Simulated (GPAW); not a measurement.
## Local fields in the sheet polarisability of CdBr2 (1T monolayer)

What do local fields do to the response of CdBr2 (1T monolayer)?

Method: LDA and many-body steps on it, plane waves, in GPAW 26.7.0.

## Step 1: Set-up

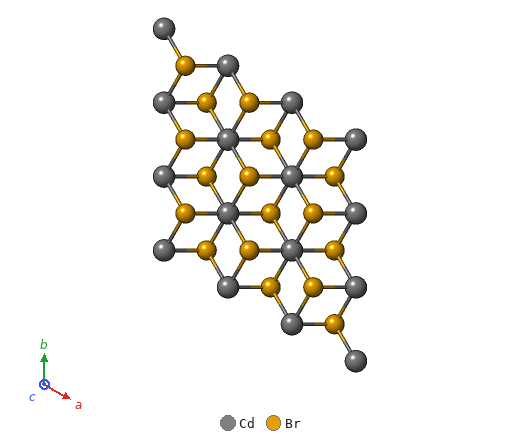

The starting structure, seen from above (cadmium grey, bromine orange). 3×3×1 cells are drawn. Some periodic images of atoms are drawn too.

The cell holds 3 atoms: 1 Cd and 2 Br. Cell: a = 3.900 Å, b = 3.900 Å, c = 14.100 Å, α = 90.0°, β = 90.0°, γ = 120.0°. Vacuum lies along c.

As a file:

```
Cd Br
1.0
     3.90006    0.00000    0.00000
    -1.95003    3.37756    0.00000
     0.00000    0.00000   14.10000
Cd Br
1 2
Cartesian
  0.0000 0.0000 7.0500
  0.0000 2.2517 8.6019
  1.9500 1.1259 5.4981
```

The structure was relaxed with LDA. The runs that relaxed it are not among those shown.

## Step 2: Empty states on the mesh, 15×15×1 mesh, 247 bands

This step: GPAW 26.7.0; DFT, LDA, plane waves, PAW.

The sums over transitions need many empty states on a uniform mesh; this step solves for them.

run.py reads:

```python
import json
import numpy as np
from gpaw.mpi import world
from gpaw import GPAW

calc = GPAW('gs.gpw').fixed_density(kpts={'size': (15, 15, 1), 'gamma': True},
    nbands=288,
    convergence={'bands': 247},
    txt='nscf.txt')
calc.write('full.gpw', mode='all')
res = {}
kpts = calc.get_ibz_k_points()
res['kpts'] = kpts
res['eigenvalues'] = [calc.get_eigenvalues(kpt=k) for k in range(len(kpts))]
res['n_electrons'] = calc.get_number_of_electrons()

if world.rank == 0:
    with open('result.json', 'w') as f:
        json.dump(res, f, default=lambda x: x.tolist())
```

Run with:

```
> mpirun -n 4 gpaw python run.py
```

Numbers of over 12 decimals in the logs are rounded to 6 here.

The program printed:

```text
Diagonalizing LCAO Hamiltonian
Converting LCAO to pw mode
convergence criteria:
- Maximum integral of absolute [eigenst]ate change: 4e-08 eV^2 / valence electron
maximum number of iterations: 100

SCF iterations
|iter     |     time |      energy | eigst |  dens |
|iter:   1|  |             | +4.43 |       |
|iter:   2|  |             | +3.25 |       |
|iter:   3|  |             | +2.18 |       |
[...]
|iter:  14|  |             | -6.86 |       |
|iter:  15|  |             | -7.29 |       |
|iter:  16|  |             | -7.60c|       |
SCF steps: 16
  __  _  _
 | _ |_)|_||  |
 |__||  | ||/\| - 26.7.0

Input parameters:
  mode=PW(ecut=450.000000),
  convergence={'bands': 247},
  gpts=array([20, 20, 70]),
  kpts=MonkhorstPack(size=(15, 15, 1), gamma=True),
  maxiter=100,
  nbands=288,
  occupations=Occupations(name='fermi-dirac', width=0.001, fixmagmom=False),
  parallel={},
  xc=XC(name='LDA')
# Writing to full.gpw (mode='all')
  [... matrices ...]

timing:  # [seconds]
  Total: 0.152  # ━━━━━━━━━━━━━━━━━━━━━━━━━━━━━━━━━━━━━━━━━━━━━━━━━━━━━━━━━━━
```

Run time: 5 min. Hardware: 4 MPI ranks of Arm Neoverse V1, shared host; peak memory 1.5 GiB; 20 min of CPU time.

This step gave:

```
gap                                                           : 3.257 eV
k of the valence top                                          : 0, 0, 0
k of the conduction bottom                                    : 0, 0, 0
least direct gap                                              : 3.257 eV
k points computed                                             : 27
lowest point of the top converged band, above the valence top : 66.4467 eV
```

On this mesh the gap is 3.257 eV.

## Step 3: RPA response

The response function is computed on a frequency grid, with local fields up to the given cutoff.

This step: linear response, RPA, on LDA, plane waves, PAW.

run.py reads:

```python
import json
import numpy as np
from gpaw.mpi import world
from gpaw.response.df import DielectricFunction

df = DielectricFunction('full.gpw',
    ecut=50,
    nbands=247,
    eta=0.2,
    frequencies={'type': 'nonlinear', 'domega0': 0.05, 'omega2': 10.0},
    intraband=False,
    truncation='2D',
    txt='df.txt')
res = {'optical': {}, 'eels': []}
for d in 'x':
    y0, y = df.get_polarizability(direction=d, xc='RPA', filename=None)
    res['optical'][d] = [y0.real, y0.imag, y.real, y.imag]
res['w'] = df.get_frequencies()
for q_c in [[0.0666666667, 0, 0], [0.2, 0, 0], [0.4666666667, 0, 0], [0.8, 0, 0], [1.2, 0, 0]]:
    res['eels'].append(df.get_eels_spectrum(q_c=q_c, xc='RPA', filename=None))

if world.rank == 0:
    with open('result.json', 'w') as f:
        json.dump(res, f, default=lambda x: x.tolist())
```

Run with:

```
> mpirun -n 4 gpaw python run.py
```

The program printed:

```text
Using integrator: PointIntegrator
NonLinearFrequencyDescriptor(from 0.000 to 83.949 eV, 376 points)
Nonperiodic BCs:  [False False  True]
Using integrator: PointIntegrator
NonLinearFrequencyDescriptor(from 0.000 to 83.949 eV, 376 points)
Nonperiodic BCs:  [False False  True]

Calculating chi0 body with:
    Ground state adapter containing:
    Number of spins: 1
    Number of kpoints: 225
    Number of irreducible kpoints: 27
    Number of completely occupied states: 13
    Number of partially occupied states: 13
    Occupied states memory: 5.55419921875 M / cpu

    Linear response parametrization:
    q_c: [0.0, 0.0, 0.0]
    Number of frequency points: 376
    Planewave cutoff: 50.0
    Number of bands: 247
    Number of planewaves: 137
    Broadening (eta): 0.2
    comm.size: 4
    kncomm.size: 4
    blockcomm.size: 1

    Memory estimate of potentially large arrays:
        chi0_wGG: 107.683472 M / cpu
Integrating chi0 body.

Symmetries of q_c:
    Direct symmetries (Uq -> q): 12
    Indirect symmetries (TUq -> q): 0
In total 12 allowed symmetries.

  [... matrices ...]
27 groups of equivalent kpoints. 88.0% reduction.

Integral kind: spectral function

Calculating chi0 optical extensions with:
    Ground state adapter containing:
    Number of spins: 1
    Number of kpoints: 225
    Number of irreducible kpoints: 27
    Number of completely occupied states: 13
    Number of partially occupied states: 13
    Occupied states memory: 5.55419921875 M / cpu

    Linear response parametrization:
    Number of frequency points: 376
    Planewave cutoff: 50.0
    Number of bands: 247
    Number of planewaves: 137
    Broadening (eta): 0.2
Integrating chi0 head and wings.

Symmetries of q_c:
    Direct symmetries (Uq -> q): 12
    Indirect symmetries (TUq -> q): 0
In total 12 allowed symmetries.

  [... matrices ...]
27 groups of equivalent kpoints. 88.0% reduction.

Integral kind: spectral function wings

Calculating chi0 body with:
    Ground state adapter containing:
    Number of spins: 1
    Number of kpoints: 225
    Number of irreducible kpoints: 27
    Number of completely occupied states: 13
    Number of partially occupied states: 13
    Occupied states memory: 5.55419921875 M / cpu

    Linear response parametrization:
    q_c: [0.0666666667, 0.0, 0.0]
    Number of frequency points: 376
    Planewave cutoff: 50.0
    Number of bands: 247
    Number of planewaves: 148
    Broadening (eta): 0.2
    comm.size: 4
    kncomm.size: 4
    blockcomm.size: 1

    Memory estimate of potentially large arrays:
        chi0_wGG: 125.669921875 M / cpu
Integrating chi0 body.

Symmetries of q_c:
    Direct symmetries (Uq -> q): 2
    Indirect symmetries (TUq -> q): 0
In total 2 allowed symmetries.

  [... matrices ...]
120 groups of equivalent kpoints. 46.666667% reduction.

Integral kind: spectral function

[... 4 further calls ...]
```

Elapsed: 3.4 min, on 4 MPI ranks; peak memory 2.7 GiB.

This step gave:

```
static polarisability of the sheet (Å) : 1.647
the same without local fields          : 1.930
```

The static value is 1.65.

The Im polarisability of the sheet has structure finer than the step of the table below, so its rows give means over 2.5 eV, whole bins alone (the curve runs from 0 to 39.8 eV). Peaks (eV: height): xx, no local fields 6.20: 4.59, 8.20: 2.53; xx, local fields 6.20: 3.97.

RPA, broadening 0.2 eV. The Im polarisability of the sheet by photon energy; means over each step:

```csv
photon energy (eV),"xx, no local fields (Å)","xx, local fields (Å)"
2.5,0.135,0.121
5.0,2.40,2.01
7.5,2.53,2.07
10.0,1.86,1.47
12.5,0.844,0.775
15.0,0.548,0.507
17.5,0.332,0.301
20.0,0.263,0.273
22.5,0.171,0.212
25.0,0.125,0.174
27.5,0.0974,0.148
30.0,0.0844,0.143
32.5,0.0649,0.107
35.0,0.0537,0.0773
37.5,0.0483,0.0622
```

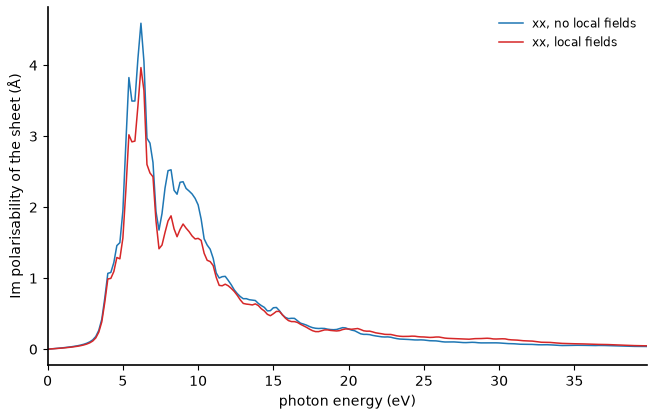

Im polarisability of the sheet, plotted against photon energy.

## Step 4: RPA response, local-field cutoff (15×15×1 mesh, 247 bands, screening to 100 eV, broadening 0.2 eV)

Changes to run.py since step 3:

```diff
@@ -6,3 +6,3 @@
 df = DielectricFunction('full.gpw',
-    ecut=50,
+    ecut=100,
     nbands=247,
@@ -18,3 +18,3 @@
 res['w'] = df.get_frequencies()
-for q_c in [[0.0666666667, 0, 0], [0.2, 0, 0], [0.4666666667, 0, 0], [0.8, 0, 0], [1.2, 0, 0]]:
+for q_c in [[0.4666666667, 0, 0]]:
     res['eels'].append(df.get_eels_spectrum(q_c=q_c, xc='RPA', filename=None))
```

Run with:

```
> mpirun -n 4 gpaw python run.py
```

The program printed:

```text
Using integrator: PointIntegrator
NonLinearFrequencyDescriptor(from 0.000 to 83.949 eV, 376 points)
Nonperiodic BCs:  [False False  True]
Using integrator: PointIntegrator
NonLinearFrequencyDescriptor(from 0.000 to 83.949 eV, 376 points)
Nonperiodic BCs:  [False False  True]

Calculating chi0 body with:
    Ground state adapter containing:
    Number of spins: 1
    Number of kpoints: 225
    Number of irreducible kpoints: 27
    Number of completely occupied states: 13
    Number of partially occupied states: 13
    Occupied states memory: 5.55419921875 M / cpu

    Linear response parametrization:
    q_c: [0.0, 0.0, 0.0]
    Number of frequency points: 376
    Planewave cutoff: 100.0
    Number of bands: 247
    Number of planewaves: 425
    Broadening (eta): 0.2
    comm.size: 4
    kncomm.size: 4
    blockcomm.size: 1

    Memory estimate of potentially large arrays:
        chi0_wGG: 1036.300659 M / cpu
Integrating chi0 body.

Symmetries of q_c:
    Direct symmetries (Uq -> q): 12
    Indirect symmetries (TUq -> q): 0
In total 12 allowed symmetries.

  [... matrices ...]
27 groups of equivalent kpoints. 88.0% reduction.

Integral kind: spectral function

Calculating chi0 optical extensions with:
    Ground state adapter containing:
    Number of spins: 1
    Number of kpoints: 225
    Number of irreducible kpoints: 27
    Number of completely occupied states: 13
    Number of partially occupied states: 13
    Occupied states memory: 5.55419921875 M / cpu

    Linear response parametrization:
    Number of frequency points: 376
    Planewave cutoff: 100.0
    Number of bands: 247
    Number of planewaves: 425
    Broadening (eta): 0.2
Integrating chi0 head and wings.

Symmetries of q_c:
    Direct symmetries (Uq -> q): 12
    Indirect symmetries (TUq -> q): 0
In total 12 allowed symmetries.

  [... matrices ...]
27 groups of equivalent kpoints. 88.0% reduction.

Integral kind: spectral function wings

Calculating chi0 body with:
    Ground state adapter containing:
    Number of spins: 1
    Number of kpoints: 225
    Number of irreducible kpoints: 27
    Number of completely occupied states: 13
    Number of partially occupied states: 13
    Occupied states memory: 5.55419921875 M / cpu

    Linear response parametrization:
    q_c: [0.4666666667, 0.0, 0.0]
    Number of frequency points: 376
    Planewave cutoff: 100.0
    Number of bands: 247
    Number of planewaves: 420
    Broadening (eta): 0.2
    comm.size: 4
    kncomm.size: 4
    blockcomm.size: 1

    Memory estimate of potentially large arrays:
        chi0_wGG: 1012.060546875 M / cpu
Integrating chi0 body.

Symmetries of q_c:
    Direct symmetries (Uq -> q): 2
    Indirect symmetries (TUq -> q): 0
In total 2 allowed symmetries.

  [... matrices ...]
120 groups of equivalent kpoints. 46.666667% reduction.

Integral kind: spectral function
```

Run time: 1.8 min. Hardware: 4 MPI ranks; peak memory 13 GiB; 7.3 min of CPU time.

This step gave:

```yaml
static_polarisability_of_the_sheet_a: 1.626
the_same_without_local_fields: 1.930
```

The static value is 1.63.

The Im polarisability of the sheet has structure finer than the step of the table below, so its rows give means over 2 eV, whole bins alone (the curve runs from 0 to 39.8 eV). Peaks (eV: height): xx, no local fields 6.2: 4.59, 8.2: 2.53; xx, local fields 6.2: 3.94.

RPA, broadening 0.2 eV. The Im polarisability of the sheet by photon energy; means over each step:

```csv
photon energy (eV),"xx, no local fields (Å)","xx, local fields (Å)"
2,0.0568,0.0469
4,0.896,0.738
6,3.46,2.88
8,2.21,1.75
10,1.89,1.50
12,0.936,0.861
14,0.636,0.575
16,0.460,0.433
18,0.301,0.272
20,0.268,0.277
22,0.185,0.229
24,0.138,0.180
26,0.112,0.162
28,0.0946,0.145
30,0.0851,0.143
32,0.0675,0.113
34,0.0562,0.0844
36,0.0534,0.0707
38,0.0458,0.0587
```

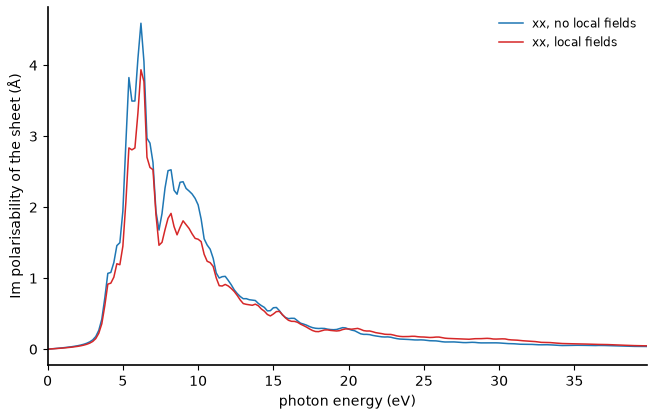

Im polarisability of the sheet, plotted against photon energy.

## Step 5: RPA response, fewer bands (15×15×1 mesh, 15 bands, screening to 50 eV, broadening 0.2 eV)

Changes to run.py since step 4:

```diff
@@ -6,4 +6,4 @@
 df = DielectricFunction('full.gpw',
-    ecut=100,
-    nbands=247,
+    ecut=50,
+    nbands=15,
     eta=0.2,
@@ -18,3 +18,3 @@
 res['w'] = df.get_frequencies()
-for q_c in [[0.4666666667, 0, 0]]:
+for q_c in []:
     res['eels'].append(df.get_eels_spectrum(q_c=q_c, xc='RPA', filename=None))
```

Run with:

```
> mpirun -n 4 gpaw python run.py
```

The program printed:

```text
Using integrator: PointIntegrator
NonLinearFrequencyDescriptor(from 0.000 to 21.420 eV, 228 points)
Nonperiodic BCs:  [False False  True]
Using integrator: PointIntegrator
NonLinearFrequencyDescriptor(from 0.000 to 21.420 eV, 228 points)
Nonperiodic BCs:  [False False  True]

Calculating chi0 body with:
    Ground state adapter containing:
    Number of spins: 1
    Number of kpoints: 225
    Number of irreducible kpoints: 27
    Number of completely occupied states: 13
    Number of partially occupied states: 13
    Occupied states memory: 5.55419921875 M / cpu

    Linear response parametrization:
    q_c: [0.0, 0.0, 0.0]
    Number of frequency points: 228
    Planewave cutoff: 50.0
    Number of bands: 15
    Number of planewaves: 137
    Broadening (eta): 0.2
    comm.size: 4
    kncomm.size: 4
    blockcomm.size: 1

    Memory estimate of potentially large arrays:
        chi0_wGG: 65.297424 M / cpu
Integrating chi0 body.

Symmetries of q_c:
    Direct symmetries (Uq -> q): 12
    Indirect symmetries (TUq -> q): 0
In total 12 allowed symmetries.

  [... matrices ...]
27 groups of equivalent kpoints. 88.0% reduction.

Integral kind: spectral function

Calculating chi0 optical extensions with:
    Ground state adapter containing:
    Number of spins: 1
    Number of kpoints: 225
    Number of irreducible kpoints: 27
    Number of completely occupied states: 13
    Number of partially occupied states: 13
    Occupied states memory: 5.55419921875 M / cpu

    Linear response parametrization:
    Number of frequency points: 228
    Planewave cutoff: 50.0
    Number of bands: 15
    Number of planewaves: 137
    Broadening (eta): 0.2
Integrating chi0 head and wings.

Symmetries of q_c:
    Direct symmetries (Uq -> q): 12
    Indirect symmetries (TUq -> q): 0
In total 12 allowed symmetries.

  [... matrices ...]
27 groups of equivalent kpoints. 88.0% reduction.

Integral kind: spectral function wings
```

Wall time 5.1 s (4 MPI ranks); peak memory 1.3 GiB.

Numbers from this step:

```
static polarisability of the sheet (Å) : 1.095
the same without local fields          : 1.156
```

## Step 6: RPA response, scissors (15×15×1 mesh, 247 bands, screening to 50 eV, broadening 0.2 eV)

Changes to run.py since step 5:

```diff
@@ -7,3 +7,3 @@
     ecut=50,
-    nbands=15,
+    nbands=247,
     eta=0.2,
@@ -12,2 +12,3 @@
     truncation='2D',
+    eshift=1.0,
     txt='df.txt')
```

Run with:

```
> mpirun -n 4 gpaw python run.py
```

The program printed:

```text
Using integrator: PointIntegrator
NonLinearFrequencyDescriptor(from 0.000 to 83.949 eV, 376 points)
Nonperiodic BCs:  [False False  True]
Using integrator: PointIntegrator
NonLinearFrequencyDescriptor(from 0.000 to 83.949 eV, 376 points)
Nonperiodic BCs:  [False False  True]

Calculating chi0 body with:
    Ground state adapter containing:
    Number of spins: 1
    Number of kpoints: 225
    Number of irreducible kpoints: 27
    Number of completely occupied states: 13
    Number of partially occupied states: 13
    Occupied states memory: 5.55419921875 M / cpu

[...]
Number of spins: 1
    Number of kpoints: 225
    Number of irreducible kpoints: 27
    Number of completely occupied states: 13
    Number of partially occupied states: 13
    Occupied states memory: 5.55419921875 M / cpu

    Linear response parametrization:
    Number of frequency points: 376
    Planewave cutoff: 50.0
    Number of bands: 247
    Number of planewaves: 137
    Broadening (eta): 0.2
Integrating chi0 head and wings.

Symmetries of q_c:
    Direct symmetries (Uq -> q): 12
    Indirect symmetries (TUq -> q): 0
In total 12 allowed symmetries.

  [... matrices ...]
27 groups of equivalent kpoints. 88.0% reduction.

Integral kind: spectral function wings
```

Run time: 24 s. Hardware: 4 MPI ranks; peak memory 2.4 GiB.

Numbers from this step:

```
static polarisability of the sheet (Å) : 1.451
the same without local fields          : 1.689
```

The static value is 1.45.

The Im polarisability of the sheet has structure finer than the step of the table below, so its rows give means over 2.5 eV, whole bins alone (the curve runs from 0 to 39.8 eV). Peaks (eV: height): xx, no local fields 7.20: 4.61, 9.20: 2.53; xx, local fields 7.20: 3.99.

RPA, broadening 0.2 eV. Im polarisability of the sheet against photon energy; means over each step:

```csv
photon energy (eV),"xx, no local fields (Å)","xx, local fields (Å)"
2.5,0.0445,0.0383
5.0,0.994,0.855
7.5,3.11,2.65
10.0,2.24,1.68
12.5,1.12,1.02
15.0,0.641,0.589
17.5,0.407,0.383
20.0,0.287,0.271
22.5,0.202,0.250
25.0,0.140,0.185
27.5,0.106,0.160
30.0,0.0908,0.150
32.5,0.0717,0.125
35.0,0.0568,0.0880
37.5,0.0521,0.0696
```

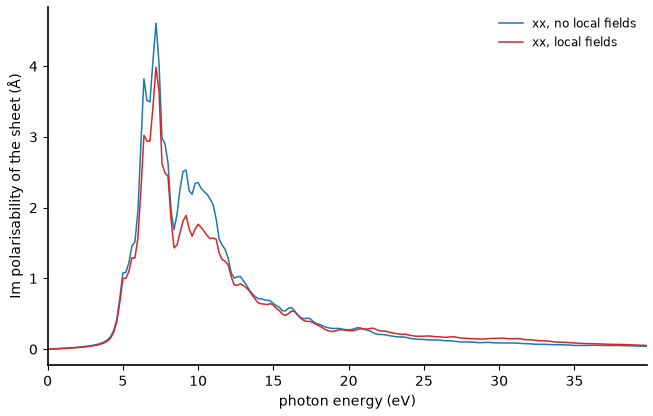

Im polarisability of the sheet, plotted against photon energy.

## Step 7: RPA response, no empty band (15×15×1 mesh, 13 bands, screening to 30 eV, broadening 0.2 eV)

Changes to run.py since step 6:

```diff
@@ -6,4 +6,4 @@
 df = DielectricFunction('full.gpw',
-    ecut=50,
-    nbands=247,
+    ecut=30,
+    nbands=13,
     eta=0.2,
@@ -12,3 +12,2 @@
     truncation='2D',
-    eshift=1.0,
     txt='df.txt')
```

Run with:

```
> mpirun -n 4 gpaw python run.py
```

The program printed:

```text
Using integrator: PointIntegrator
NonLinearFrequencyDescriptor(from 0.000 to 14.097 eV, 179 points)
Nonperiodic BCs:  [False False  True]
Using integrator: PointIntegrator
NonLinearFrequencyDescriptor(from 0.000 to 14.097 eV, 179 points)
Nonperiodic BCs:  [False False  True]

Calculating chi0 body with:
    Ground state adapter containing:
    Number of spins: 1
    Number of kpoints: 225
    Number of irreducible kpoints: 27
    Number of completely occupied states: 13
    Number of partially occupied states: 13
    Occupied states memory: 5.55419921875 M / cpu

[...]
Ground state adapter containing:
    Number of spins: 1
    Number of kpoints: 225
    Number of irreducible kpoints: 27
    Number of completely occupied states: 13
    Number of partially occupied states: 13
    Occupied states memory: 5.55419921875 M / cpu

    Linear response parametrization:
    Number of frequency points: 179
    Planewave cutoff: 30.0
    Number of bands: 13
    Number of planewaves: 67
    Broadening (eta): 0.2
Integrating chi0 head and wings.

Symmetries of q_c:
    Direct symmetries (Uq -> q): 12
    Indirect symmetries (TUq -> q): 0
In total 12 allowed symmetries.

  [... matrices ...]
27 groups of equivalent kpoints. 88.0% reduction.

Integral kind: spectral function wings
```

Wall time 4.4 s (4 MPI ranks); peak memory 1.1 GiB.

This step gave:

| Item | Value |
| --- | --- |
| static polarisability of the sheet (Å) | 0 |
| the same without local fields | 0 |

The run ended normally, though the input holds a fault or crude settings.

The fault put into this input: no empty band.

## Step 8: The runs together

Times are wall times on 4 MPI ranks of Arm Neoverse V1, shared host, good to a factor of about two.

The polarisability of a sheet is α = (ε − 1) L / 4π, with L the height of the cell, and does not depend on L.

```csv
run,static polarisability (Å),without local fields,time
RPA response,1.65,1.93,3.4 min
"RPA response, local-field cutoff (15×15×1 mesh, 247 bands, screening to 100 eV, broadening 0.2 eV)",1.63,1.93,1.8 min
"RPA response, fewer bands (15×15×1 mesh, 15 bands, screening to 50 eV, broadening 0.2 eV)",1.10,1.16,5.1 s
"RPA response, scissors (15×15×1 mesh, 247 bands, screening to 50 eV, broadening 0.2 eV)",1.45,1.69,24 s
```

## Step 9: Results

```json
{
  "RPA response": "static polarisability (Å) 1.65",
  "RPA response, local-field cutoff (15×15×1 mesh, 247 bands, screening to 100 eV, broadening 0.2 eV)": "static polarisability (Å) 1.63",
  "RPA response, fewer bands (15×15×1 mesh, 15 bands, screening to 50 eV, broadening 0.2 eV)": "static polarisability (Å) 1.10",
  "RPA response, scissors (15×15×1 mesh, 247 bands, screening to 50 eV, broadening 0.2 eV)": "static polarisability (Å) 1.45"
}
```

**Reading.** In the optical limit the electronic static polarisability (Å) is 1.65, against 1.93 without local fields. RPA response, local-field cutoff (15×15×1 mesh, 247 bands, screening to 100 eV, broadening 0.2 eV): static polarisability (Å) = 1.63. RPA response, fewer bands (15×15×1 mesh, 15 bands, screening to 50 eV, broadening 0.2 eV): static polarisability (Å) = 1.10. RPA response, scissors (15×15×1 mesh, 247 bands, screening to 50 eV, broadening 0.2 eV): static polarisability (Å) = 1.45. ε(0) converges slowly with a Γ-centred mesh, and this one is not shown settled. Unless a shift is named, the levels are those of the density functional, and only a kernel with a long-range part can bind an exciton.

[Paths, hosts, dates, memory and timing lines, banners, echoed tables and standing remarks are left out of the program output.]

[Logs are printed without paths, hosts, clocks, repeated set-up lines and the standing remarks that a program may print on its own settings, such as how far it seeks lower states.]

[Runs of the session that timed out or met a known fault of the program may be left out.]

[Hosts, paths, dates, database ids (printed as entryN), source tags and the programs' standing remarks are cut or masked in the printed files.]
